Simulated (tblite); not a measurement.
# Geometry relaxation of C5H10Si2 (part 2 of 2)

C5H10Si2, SMILES C=C1C=CC[Si@H]1[SiH3]; GFN2-xTB geometry optimisation, gas phase (tblite 0.8.0). It belongs to a series of runs on one base structure; here: C-C bond made double.

Geometry of the input (Å):
```
C  -0.4109  2.2818  -0.1538
C  -0.7139  1.0012  -0.0871
C  -1.8050  0.2420  -0.6389
C  -1.7048  -1.0170  -0.7087
C  -0.4929  -1.6875  -0.2002
Si 0.2593  -0.3255  0.8233
Si 2.4473  -0.1233  0.4769
H  -1.0761  2.9494  -0.7149
H  0.4647  2.6725  0.3398
H  -2.7208  0.7917  -1.0006
H  -2.5347  -1.6626  -1.1305
H  -0.7038  -2.5966  0.3993
H  0.2385  -1.8976  -1.0071
H  -0.1363  -0.3549  2.2105
H  3.0305  0.8600  1.4194
H  3.0646  -1.4349  0.8315
H  2.7872  0.3132  -0.8688
```

### Trajectory as extended XYZ, continued
```
17
Properties=species:S:1:pos:R:3:forces:R:3 step=45 energy=-522.09015
C    -0.5656    2.3129   -0.0927    0.0040  -0.0040  -0.0070
C    -0.7309    0.9924   -0.0572    0.0040   0.0020  -0.0060
C    -1.8154    0.2974   -0.7322    0.0110   0.0210   0.0010
C    -1.7598   -1.0319   -0.7637    0.0130  -0.0200  -0.0100
C    -0.5896   -1.7203   -0.1341    0.0000  -0.0100  -0.0020
Si    0.3495   -0.3213    0.7832    0.0050   0.0120  -0.0200
Si    2.6308   -0.1364    0.4880    0.0070   0.0180  -0.0240
H    -1.2501    2.9634   -0.6189    0.0230  -0.0030   0.0140
H     0.2688    2.7910    0.3945   -0.0340   0.0090   0.0140
H    -2.6133    0.8667   -1.1881    0.0090  -0.0230  -0.0030
H    -2.5185   -1.6341   -1.2446    0.0080  -0.0010  -0.0030
H    -0.9269   -2.5302    0.5140   -0.0160   0.0080   0.0020
H     0.0136   -2.1929   -0.9143   -0.0090   0.0090   0.0020
H    -0.0511   -0.3926    2.2043   -0.0080   0.0070   0.0340
H     3.1577    0.8567    1.4269    0.0210   0.0000  -0.0040
H     3.3314   -1.3910    0.7748    0.0000  -0.0110  -0.0030
H     3.0623    0.2821   -0.8497   -0.0370  -0.0130   0.0170
17
Properties=species:S:1:pos:R:3:forces:R:3 step=48 energy=-522.09090
C    -0.5675    2.3126   -0.0880   -0.0180   0.0050   0.0120
C    -0.7335    0.9923   -0.0583    0.0390   0.0010  -0.0210
C    -1.8127    0.2977   -0.7414   -0.0020  -0.0280   0.0310
C    -1.7581   -1.0325   -0.7678    0.0220   0.0080  -0.0270
C    -0.5920   -1.7213   -0.1318    0.0100   0.0120   0.0200
Si    0.3495   -0.3193    0.7799    0.0180  -0.0090   0.0350
Si    2.6330   -0.1368    0.4834   -0.0100  -0.0070   0.0260
H    -1.2506    2.9652   -0.6105   -0.0110   0.0200  -0.0200
H     0.2595    2.7927    0.4085   -0.0050  -0.0060   0.0200
H    -2.6107    0.8659   -1.1978    0.0080  -0.0190  -0.0160
H    -2.5123   -1.6391   -1.2495   -0.0130   0.0150  -0.0150
H    -0.9377   -2.5236    0.5215    0.0010   0.0010  -0.0020
H     0.0114   -2.2019   -0.9070   -0.0150   0.0060   0.0090
H    -0.0471   -0.3842    2.2056    0.0040   0.0030  -0.0120
H     3.1661    0.8540    1.4217    0.0110   0.0000  -0.0060
H     3.3332   -1.3924    0.7738   -0.0140   0.0060  -0.0160
H     3.0627    0.2826   -0.8523   -0.0250  -0.0090  -0.0180
17
Properties=species:S:1:pos:R:3:forces:R:3 step=52 energy=-522.09257
C    -0.5766    2.3141   -0.0745   -0.0170   0.0130   0.0170
C    -0.7301    0.9918   -0.0664   -0.0170   0.0110   0.0190
C    -1.8049    0.2946   -0.7557    0.0270   0.0150  -0.0300
C    -1.7483   -1.0349   -0.7827   -0.0140   0.0070   0.0350
C    -0.5949   -1.7211   -0.1226   -0.0040  -0.0030  -0.0010
Si    0.3530   -0.3164    0.7798   -0.0160   0.0070  -0.0010
Si    2.6353   -0.1388    0.4770    0.0010   0.0030   0.0040
H    -1.2545    2.9738   -0.5962   -0.0190  -0.0140  -0.0110
H     0.2363    2.7927    0.4466    0.0110  -0.0120  -0.0060
H    -2.6005    0.8579   -1.2225    0.0200   0.0060  -0.0090
H    -2.5011   -1.6441   -1.2647    0.0110   0.0310  -0.0150
H    -0.9609   -2.5071    0.5391    0.0260  -0.0150   0.0060
H     0.0060   -2.2203   -0.8867    0.0260  -0.0210   0.0190
H    -0.0369   -0.3636    2.2067   -0.0050  -0.0100   0.0040
H     3.1871    0.8479    1.4083   -0.0030   0.0110   0.0020
H     3.3313   -1.3959    0.7677   -0.0070  -0.0080  -0.0270
H     3.0529    0.2814   -0.8632   -0.0210  -0.0210  -0.0060
17
Properties=species:S:1:pos:R:3:forces:R:3 step=55 energy=-522.09398
C    -0.5857    2.3178   -0.0622    0.0150  -0.0140  -0.0110
C    -0.7305    0.9940   -0.0677   -0.0230   0.0070   0.0280
C    -1.7951    0.2939   -0.7685    0.0000   0.0400   0.0010
C    -1.7427   -1.0353   -0.7860    0.0230  -0.0170  -0.0120
C    -0.5953   -1.7208   -0.1156    0.0140  -0.0290   0.0100
Si    0.3511   -0.3129    0.7847    0.0000   0.0240  -0.0400
Si    2.6343   -0.1393    0.4756   -0.0180   0.0250  -0.0530
H    -1.2575    2.9790   -0.5925    0.0180  -0.0350   0.0370
H     0.2249    2.7871    0.4723   -0.0300   0.0250  -0.0280
H    -2.5899    0.8521   -1.2414    0.0170   0.0330  -0.0240
H    -2.4910   -1.6415   -1.2781    0.0050   0.0060  -0.0040
H    -0.9675   -2.5013    0.5492    0.0180  -0.0120   0.0190
H     0.0100   -2.2312   -0.8699    0.0070   0.0110   0.0220
H    -0.0351   -0.3505    2.2103   -0.0190  -0.0180   0.0390
H     3.2024    0.8467    1.3982   -0.0120   0.0010  -0.0040
H     3.3247   -1.4003    0.7555    0.0080  -0.0240  -0.0120
H     3.0359    0.2746   -0.8738   -0.0220  -0.0240   0.0320
17
Properties=species:S:1:pos:R:3:forces:R:3 step=58 energy=-522.09550
C    -0.5975    2.3204   -0.0455    0.0210  -0.0080  -0.0180
C    -0.7327    0.9967   -0.0674    0.0060  -0.0210   0.0120
C    -1.7816    0.2953   -0.7877   -0.0290  -0.0270   0.0320
C    -1.7320   -1.0352   -0.7951    0.0210   0.0070  -0.0320
C    -0.5973   -1.7233   -0.1038    0.0000   0.0190   0.0140
Si    0.3509   -0.3067    0.7837   -0.0030  -0.0260   0.0570
Si    2.6335   -0.1397    0.4680   -0.0090  -0.0310   0.0180
H    -1.2660    2.9803   -0.5781   -0.0210   0.0100   0.0130
H     0.2013    2.7894    0.5043    0.0000   0.0440  -0.0070
H    -2.5709    0.8512   -1.2727    0.0290   0.0270  -0.0270
H    -2.4768   -1.6369   -1.2978    0.0160  -0.0190   0.0000
H    -0.9807   -2.4908    0.5702    0.0010   0.0120   0.0170
H     0.0109   -2.2531   -0.8417    0.0080   0.0230   0.0000
H    -0.0287   -0.3366    2.2147   -0.0070  -0.0180  -0.0100
H     3.2207    0.8430    1.3840   -0.0290  -0.0120  -0.0190
H     3.3218   -1.4067    0.7394   -0.0140   0.0110  -0.0120
H     3.0182    0.2647   -0.8844    0.0100   0.0090  -0.0400
17
Properties=species:S:1:pos:R:3:forces:R:3 step=61 energy=-522.09769
C    -0.6030    2.3207   -0.0337   -0.0230   0.0520   0.0240
C    -0.7363    0.9975   -0.0591    0.0330  -0.0310  -0.0030
C    -1.7710    0.2947   -0.7990    0.0340  -0.0080  -0.0050
C    -1.7135   -1.0359   -0.8080   -0.0560   0.0190   0.0360
C    -0.5938   -1.7229   -0.0886   -0.0260   0.0720  -0.0070
Si    0.3456   -0.3020    0.7988   -0.0040  -0.0140   0.0460
Si    2.6237   -0.1432    0.4605    0.0090  -0.0270  -0.0140
H    -1.2694    2.9820   -0.5658   -0.0390   0.0090  -0.0250
H     0.1782    2.7969    0.5345    0.0330   0.0120  -0.0050
H    -2.5425    0.8556   -1.3099    0.0380  -0.0350   0.0190
H    -2.4551   -1.6360   -1.3173    0.0420  -0.0440  -0.0210
H    -0.9837   -2.4832    0.5893   -0.0390   0.0140   0.0000
H     0.0238   -2.2588   -0.8120    0.0310  -0.0040  -0.0250
H    -0.0343   -0.3262    2.2273   -0.0110  -0.0210   0.0250
H     3.2361    0.8375    1.3617   -0.0320  -0.0160  -0.0200
H     3.3076   -1.4156    0.7148   -0.0060   0.0050   0.0030
H     2.9806    0.2509   -0.9034    0.0160   0.0180  -0.0260
17
Properties=species:S:1:pos:R:3:forces:R:3 step=64 energy=-522.10050
C    -0.6098    2.3254   -0.0219   -0.0160   0.0030   0.0240
C    -0.7350    0.9997   -0.0502    0.0120   0.0320  -0.0020
C    -1.7584    0.2945   -0.8053    0.0480   0.0250  -0.0120
C    -1.7052   -1.0356   -0.8109    0.0300  -0.0220   0.0160
C    -0.5929   -1.7176   -0.0772    0.0200  -0.0260   0.0140
Si    0.3398   -0.3002    0.8191    0.0070   0.0440  -0.0410
Si    2.6145   -0.1489    0.4510   -0.0200   0.0160  -0.0730
H    -1.2774    2.9850   -0.5590    0.0160  -0.0380   0.0070
H     0.1676    2.8045    0.5529   -0.0270  -0.0110  -0.0350
H    -2.5136    0.8547   -1.3380   -0.0130  -0.0030   0.0200
H    -2.4295   -1.6429   -1.3364    0.0210  -0.0040  -0.0120
H    -0.9883   -2.4750    0.6017   -0.0390   0.0070  -0.0220
H     0.0368   -2.2578   -0.7912   -0.0330   0.0320   0.0180
H    -0.0431   -0.3230    2.2439   -0.0140  -0.0200   0.0590
H     3.2386    0.8326    1.3415   -0.0150  -0.0100  -0.0100
H     3.2935   -1.4232    0.6919    0.0250  -0.0360   0.0220
H     2.9555    0.2399   -0.9218   -0.0010   0.0110   0.0250
17
Properties=species:S:1:pos:R:3:forces:R:3 step=68 energy=-522.10428
C    -0.6491    2.3352    0.0275    0.0070  -0.0040  -0.0240
C    -0.7282    1.0078   -0.0438   -0.0220  -0.0030   0.0100
C    -1.7074    0.2956   -0.8501   -0.0080   0.0100  -0.0060
C    -1.6658   -1.0355   -0.8382    0.0530   0.0260  -0.0130
C    -0.5999   -1.7146   -0.0364   -0.0130   0.0060   0.0160
Si    0.3392   -0.2865    0.8384   -0.0030  -0.0280   0.0360
Si    2.6049   -0.1659    0.4116    0.0230  -0.0220   0.0250
H    -1.3192    2.9851   -0.5147   -0.0320  -0.0020  -0.0360
H     0.0935    2.8298    0.6315    0.0060  -0.0290   0.0200
H    -2.4295    0.8547   -1.4279   -0.0250  -0.0030   0.0200
H    -2.3625   -1.6456   -1.3998    0.0490   0.0350   0.0210
H    -1.0468   -2.4262    0.6596   -0.0200  -0.0120  -0.0170
H     0.0357   -2.3038   -0.7032   -0.0170   0.0070   0.0150
H    -0.0299   -0.3025    2.2715    0.0150   0.0020  -0.0230
H     3.2653    0.8081    1.2843   -0.0180   0.0030  -0.0090
H     3.2839   -1.4451    0.6468   -0.0130   0.0060  -0.0100
H     2.9089    0.2215   -0.9671    0.0170   0.0090  -0.0250
17
Properties=species:S:1:pos:R:3:forces:R:3 step=71 energy=-522.10563
C    -0.6666    2.3386    0.0450    0.0100   0.0180  -0.0200
C    -0.7297    1.0116   -0.0402    0.0150  -0.0310   0.0240
C    -1.6869    0.2971   -0.8684   -0.0100   0.0210   0.0230
C    -1.6402   -1.0329   -0.8508   -0.0450   0.0250  -0.0070
C    -0.6034   -1.7131   -0.0162   -0.0040   0.0280  -0.0090
Si    0.3385   -0.2817    0.8476    0.0140   0.0000  -0.0120
Si    2.6020   -0.1745    0.3948   -0.0050   0.0080  -0.0160
H    -1.3377    2.9874   -0.4992    0.0030  -0.0180  -0.0160
H     0.0640    2.8297    0.6662   -0.0070   0.0030   0.0160
H    -2.4001    0.8523   -1.4606   -0.0150  -0.0040   0.0070
H    -2.3255   -1.6431   -1.4228    0.0140  -0.0110  -0.0260
H    -1.0770   -2.4072    0.6791   -0.0180  -0.0060   0.0070
H     0.0302   -2.3218   -0.6641    0.0440  -0.0330   0.0050
H    -0.0212   -0.2903    2.2804    0.0080   0.0060   0.0140
H     3.2710    0.7988    1.2593   -0.0020   0.0170   0.0100
H     3.2773   -1.4549    0.6275   -0.0050  -0.0090  -0.0130
H     2.8983    0.2160   -0.9875    0.0020  -0.0150   0.0150
17
Properties=species:S:1:pos:R:3:forces:R:3 step=74 energy=-522.10625
C    -0.6685    2.3401    0.0486    0.0040  -0.0160   0.0080
C    -0.7293    1.0124   -0.0355   -0.0080   0.0150  -0.0030
C    -1.6820    0.2997   -0.8709   -0.0120  -0.0140   0.0150
C    -1.6358   -1.0302   -0.8536    0.0160  -0.0230   0.0020
C    -0.6043   -1.7111   -0.0115    0.0080  -0.0190  -0.0050
Si    0.3381   -0.2808    0.8529   -0.0030   0.0060   0.0000
Si    2.5993   -0.1760    0.3898    0.0010   0.0060   0.0090
H    -1.3414    2.9855   -0.4978    0.0210  -0.0130  -0.0100
H     0.0560    2.8315    0.6774   -0.0160   0.0080  -0.0060
H    -2.3924    0.8510   -1.4703   -0.0030   0.0180   0.0210
H    -2.3111   -1.6441   -1.4330   -0.0080   0.0040  -0.0280
H    -1.0841   -2.4031    0.6837   -0.0060   0.0230  -0.0150
H     0.0347   -2.3260   -0.6515   -0.0050   0.0060   0.0200
H    -0.0207   -0.2868    2.2867    0.0140   0.0040   0.0010
H     3.2722    0.7985    1.2517   -0.0050   0.0010  -0.0010
H     3.2718   -1.4592    0.6169   -0.0030  -0.0020  -0.0050
H     2.8905    0.2105   -0.9935    0.0040  -0.0030  -0.0030
17
Properties=species:S:1:pos:R:3:forces:R:3 step=77 energy=-522.10699
C    -0.6779    2.3406    0.0590   -0.0220  -0.0040   0.0180
C    -0.7290    1.0134   -0.0301   -0.0160  -0.0030   0.0070
C    -1.6707    0.3008   -0.8775    0.0060  -0.0190  -0.0160
C    -1.6198   -1.0291   -0.8646    0.0030  -0.0150  -0.0170
C    -0.6061   -1.7097   -0.0010   -0.0050  -0.0060  -0.0030
Si    0.3396   -0.2775    0.8581   -0.0170  -0.0170   0.0130
Si    2.5976   -0.1803    0.3794    0.0010  -0.0070   0.0090
H    -1.3497    2.9798   -0.4943    0.0040   0.0150  -0.0180
H     0.0280    2.8370    0.7031    0.0230   0.0160  -0.0030
H    -2.3740    0.8535   -1.4847    0.0040   0.0050   0.0250
H    -2.2850   -1.6413   -1.4580    0.0010   0.0010  -0.0120
H    -1.1094   -2.3848    0.6938    0.0090   0.0160   0.0120
H     0.0360   -2.3431   -0.6183   -0.0070   0.0050  -0.0050
H    -0.0090   -0.2780    2.2942    0.0110   0.0010   0.0010
H     3.2772    0.7939    1.2355    0.0040   0.0020   0.0030
H     3.2663   -1.4671    0.6017   -0.0060   0.0110  -0.0050
H     2.8788    0.2041   -1.0062    0.0070  -0.0020  -0.0090
17
Properties=species:S:1:pos:R:3:forces:R:3 step=81 energy=-522.10747
C    -0.6858    2.3410    0.0669    0.0040   0.0080  -0.0030
C    -0.7322    1.0134   -0.0247    0.0000  -0.0050   0.0080
C    -1.6656    0.2994   -0.8806    0.0020   0.0080   0.0030
C    -1.6130   -1.0304   -0.8718    0.0050   0.0100  -0.0080
C    -0.6087   -1.7101    0.0031    0.0010   0.0060   0.0010
Si    0.3385   -0.2781    0.8606    0.0040   0.0070  -0.0020
Si    2.5962   -0.1820    0.3741   -0.0050   0.0080  -0.0050
H    -1.3534    2.9796   -0.4934    0.0050  -0.0020   0.0020
H     0.0191    2.8411    0.7110   -0.0060  -0.0110  -0.0100
H    -2.3652    0.8558   -1.4876   -0.0110  -0.0030  -0.0030
H    -2.2712   -1.6413   -1.4742    0.0030  -0.0020  -0.0080
H    -1.1212   -2.3735    0.7016    0.0000  -0.0050   0.0160
H     0.0339   -2.3525   -0.6033   -0.0020  -0.0070  -0.0100
H     0.0000   -0.2741    2.2984    0.0040  -0.0060   0.0090
H     3.2757    0.7934    1.2299    0.0030  -0.0080  -0.0020
H     3.2633   -1.4696    0.5922    0.0010   0.0020   0.0070
H     2.8826    0.1997   -1.0121   -0.0060   0.0010   0.0040
17
Properties=species:S:1:pos:R:3:forces:R:3 step=84 energy=-522.10756
C    -0.6842    2.3407    0.0648    0.0010  -0.0020  -0.0020
C    -0.7330    1.0130   -0.0225   -0.0020   0.0040  -0.0070
C    -1.6667    0.3002   -0.8788   -0.0090  -0.0050   0.0040
C    -1.6130   -1.0296   -0.8726   -0.0020  -0.0050   0.0100
C    -0.6079   -1.7098    0.0015    0.0040  -0.0030   0.0030
Si    0.3381   -0.2785    0.8620   -0.0050   0.0050   0.0040
Si    2.5953   -0.1809    0.3755   -0.0010  -0.0020   0.0020
H    -1.3501    2.9786   -0.4980    0.0000   0.0020   0.0000
H     0.0209    2.8410    0.7076    0.0060   0.0010   0.0010
H    -2.3692    0.8563   -1.4830   -0.0020   0.0000  -0.0040
H    -2.2715   -1.6414   -1.4741    0.0070   0.0070  -0.0080
H    -1.1185   -2.3752    0.7004    0.0020   0.0050  -0.0030
H     0.0350   -2.3504   -0.6069   -0.0040  -0.0040  -0.0010
H    -0.0004   -0.2762    2.3003    0.0050  -0.0070   0.0000
H     3.2766    0.7933    1.2310    0.0020  -0.0040  -0.0020
H     3.2627   -1.4686    0.5938   -0.0010   0.0040   0.0050
H     2.8790    0.1998   -1.0109   -0.0020   0.0050  -0.0040
17
Properties=species:S:1:pos:R:3:forces:R:3 step=87 energy=-522.10764
C    -0.6834    2.3407    0.0639    0.0000   0.0010  -0.0030
C    -0.7342    1.0131   -0.0216   -0.0050  -0.0010   0.0020
C    -1.6683    0.3000   -0.8771   -0.0050   0.0010  -0.0010
C    -1.6122   -1.0297   -0.8723   -0.0060  -0.0030   0.0000
C    -0.6067   -1.7096    0.0015   -0.0040   0.0020  -0.0020
Si    0.3370   -0.2776    0.8637    0.0020  -0.0060  -0.0050
Si    2.5937   -0.1805    0.3755   -0.0010  -0.0020  -0.0030
H    -1.3479    2.9785   -0.5004   -0.0030   0.0060   0.0000
H     0.0222    2.8405    0.7062    0.0080   0.0050   0.0020
H    -2.3715    0.8560   -1.4810    0.0040  -0.0060   0.0000
H    -2.2683   -1.6408   -1.4771    0.0050   0.0020  -0.0010
H    -1.1176   -2.3746    0.7003    0.0010  -0.0010  -0.0010
H     0.0350   -2.3505   -0.6080    0.0010   0.0000   0.0070
H     0.0010   -0.2782    2.3025    0.0000  -0.0050  -0.0010
H     3.2771    0.7920    1.2304    0.0040   0.0040   0.0020
H     3.2611   -1.4678    0.5950   -0.0010   0.0000   0.0020
H     2.8763    0.2004   -1.0114   -0.0020   0.0020   0.0010
```

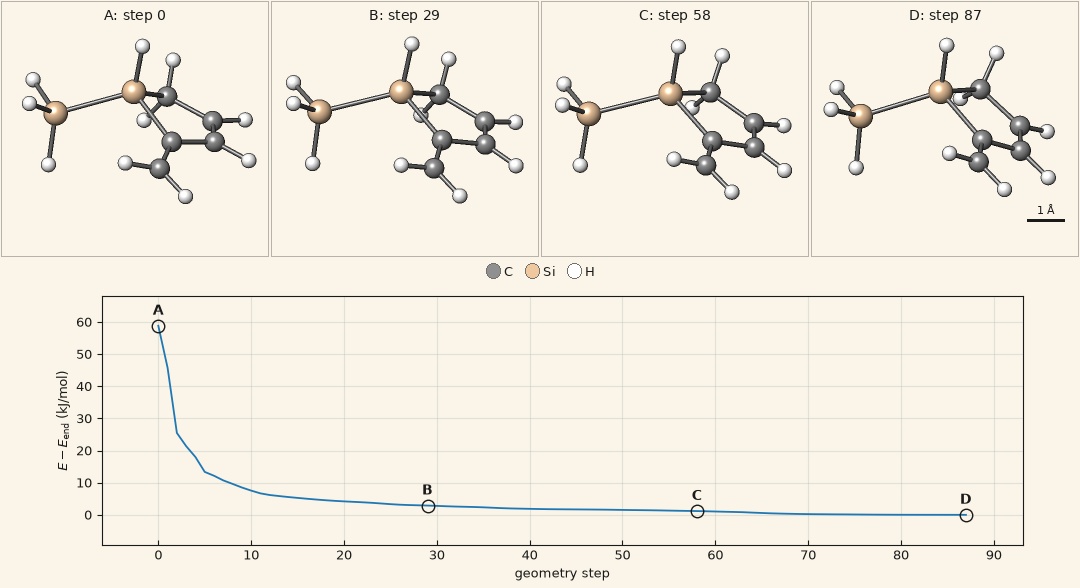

Figure 1. Frames of the relaxation (ball-and-stick view, seen at a tilt) above the curves, on which the letters mark them (steps are counted from 0).

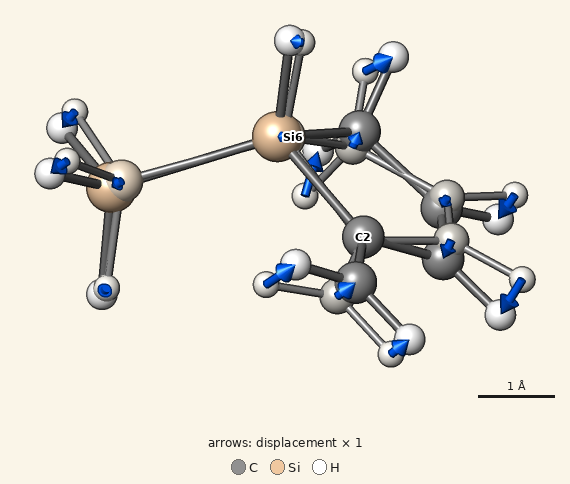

Figure 2. Start (faint) and end (solid) with the displacements as blue arrows, at true length (ball-and-stick view, seen at a tilt). The two geometries are laid on each other by the best rigid fit. The energy falls by 58.8 kJ/mol in 87 geometry steps. The largest force component goes from 5.3 to 0.008 eV/Å. H13 moves most after the best rigid fit: 0.64 Å. Largest moves by element: H 0.64 Å, C 0.35 Å, Si 0.19 Å. Distances before and after: Si6–Si7 2.224 → 2.311 Å, C3–C4 1.265 → 1.331 Å, C5–Si6 1.862 → 1.920 Å, C3–H10 1.128 → 1.081 Å. Among the angles that change: C1–C2–C3 131.9° → 123.5°, Si6–C5–H13 105.8° → 113.5°, H16–Si7–H17 112.8° → 106.4°. (Atoms are counted from 1 in the order of the input.)

The GFN2-xTB geometry optimisation behind this (17 atoms in its input) took 0.53 s (wall time) on one thread of Arm Neoverse V2, with a peak memory of 0.18 GiB. The host was shared with other jobs.
